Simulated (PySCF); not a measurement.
## Run report: In²⁺, atomic calculation

In²⁺, configuration 1s2 2s2 2p6 3s2 3p6 3d10 4s2 4p6 4d10 5p1, multiplicity 2. Computed at this level: unrestricted PW91, def2-QZVPPD with ECP28, scalar-relativistic core potential (PySCF).

**The program's output (extracts)**
```
damping factor = 0
level_shift factor = 0
DIIS = <class 'pyscf.scf.diis.CDIIS'>
diis_start_cycle = 1
diis_space = 10
diis_damp = 0
SCF conv_tol = 1e-09
SCF conv_tol_grad = None
number electrons alpha = 10  beta = 9
XC functionals = PW91,PW91
    J. P. Perdew. In P. Ziesche and H. Eschrig, editors, Proceedings of the 75. WE-Heraeus-Seminar and 21st Annual International Symposium on Electronic Structure of Solids, 11. Berlin, 1991. Akademie Verlag.
    J. P. Perdew, J. A. Chevary, S. H. Vosko, K. A. Jackson, M. R. Pederson, D. J. Singh, and C. Fiolhais.,  Phys. Rev. B 46, 6671 (1992)
    J. P. Perdew, J. A. Chevary, S. H. Vosko, K. A. Jackson, M. R. Pederson, D. J. Singh, and C. Fiolhais.,  Phys. Rev. B 48, 4978 (1993)
    J. P. Perdew. In P. Ziesche and H. Eschrig, editors, Proceedings of the 75. WE-Heraeus-Seminar and 21st Annual International Symposium on Electronic Structure of Solids, 11. Berlin, 1991. Akademie Verlag.
    J. P. Perdew, J. A. Chevary, S. H. Vosko, K. A. Jackson, M. R. Pederson, D. J. Singh, and C. Fiolhais.,  Phys. Rev. B 46, 6671 (1992)
    J. P. Perdew, J. A. Chevary, S. H. Vosko, K. A. Jackson, M. R. Pederson, D. J. Singh, and C. Fiolhais.,  Phys. Rev. B 48, 4978 (1993)
cycle= 1 E= -189.012524237984  delta_E= -0.00777  |g|= 0.0656  |ddm|= 0.191
cycle= 2 E= -189.012719616019  delta_E= -0.000195  |g|= 0.0602  |ddm|= 0.0904
cycle= 3 E= -189.013618129464  delta_E= -0.000899  |g|= 0.000362  |ddm|= 0.0413
cycle= 4 E= -189.013618208239  delta_E= -7.88e-08  |g|= 6.36e-05  |ddm|= 0.000727
cycle= 5 E= -189.013618209545  delta_E= -1.31e-09  |g|= 3.91e-06  |ddm|= 6.61e-05
cycle= 6 E= -189.013618209549  delta_E= -4.49e-12  |g|= 5.19e-07  |ddm|= 3.85e-06
converged SCF energy = -189.013618209549  <S^2> = 0.75087653  2S+1 = 2.0008763
```

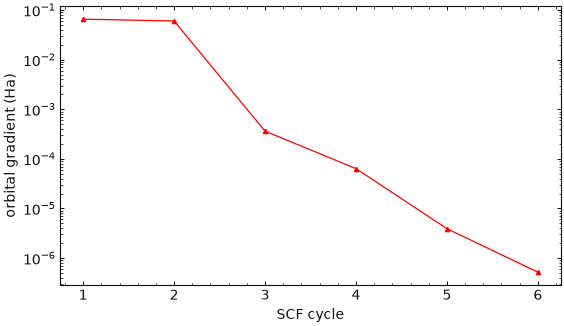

Fig. 1: Convergence: orbital gradient against the SCF cycle. The residual falls at every step. It goes from 0.066 to 5.2×10⁻⁷ in 6 steps.

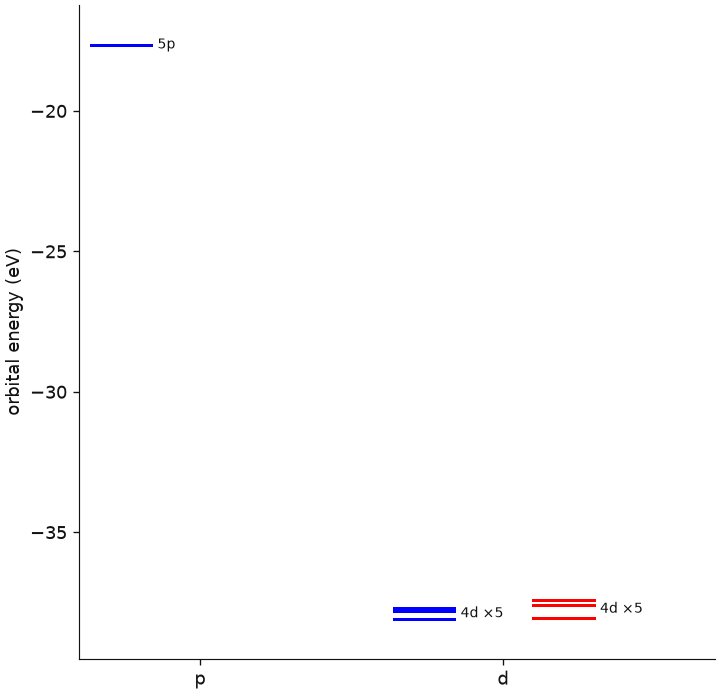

Fig. 2: Orbital energies of the mean field, from the top down to −38.1 eV, by angular momentum, α spin at the left of each column and β at the right; ×n counts the orbitals under one label. Empty levels that the record names by l alone aren't drawn. The highest filled orbital is 5p α at −17.7 eV, the lowest empty one s α at −25.1 eV.

**Input file**
```python
from pyscf import gto, scf, dft, mp, cc
mol = gto.M(atom="In 0 0 0", charge=2, spin=1, symmetry="D2h",
            basis="def2-QZVPPD",
            ecp="def2-QZVPPD")
mf = dft.UKS(mol, xc="PW91,PW91")
mf.irrep_nelec = {'Ag': (3, 3), 'B1g': (1, 1), 'B2g': (1, 1), 'B3g': (1, 1), 'B1u': (1, 1), 'B2u': (2, 1), 'B3u': (1, 1)}
mf.kernel()
```

The script is an equivalent of what the driver set up; the driver started from orbitals of its own, so the log can be shorter than this script's would be, and it computed the properties (radii, ⟨L²⟩, response) afterwards. It held the occupations shell by shell, which the script's counts by irreducible representation don't always enforce.

**Key numbers**

| quantity | value |
| --- | --- |
| outcome | converged |
| total energy (valence electrons, under a core potential) | −189.013618 hartree |
| ⟨S²⟩ | 0.751 |
| ⟨L²⟩ | 2.01 |
| SCF iterations | 6 |
| hardware | 1 CPU thread, shared host |
| CPU time | 1.2 s (integrals apart) |

**Notes**

The driver held the occupations shell by shell, and empty s levels lie below the filled 5p. This is not the ground configuration of the species.
